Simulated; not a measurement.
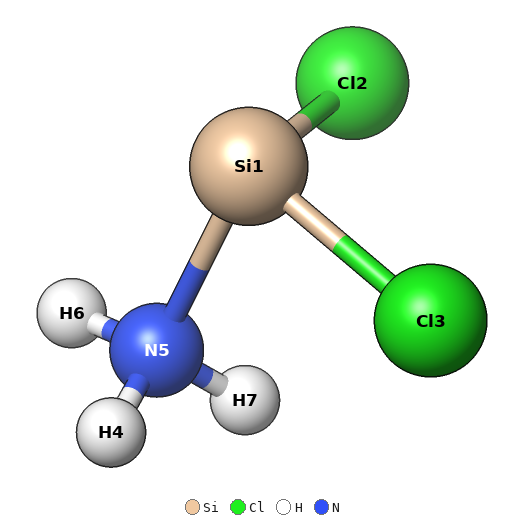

The computed structure is the end point of a PBE0-D4/def2-TZVP optimisation.

What is the geometry at N5?

N5 has 4 neighbours (Si1 at 2.04, H4 at 1.02, H6 at 1.02, H7 at 1.02 Å); the arrangement is tetrahedral.

Describe the coordination of atom 1.

Si1 has 3 neighbours (Cl2 at 2.14, Cl3 at 2.14, N5 at 2.04 Å); the arrangement is trigonal pyramidal.

Time and hardware: the PBE0-D4/def2-TZVP run behind this (7 atoms in its input) took 31 s of wall time on 4 threads of Arm Neoverse V1. The host was shared with other jobs. The program was a development build.
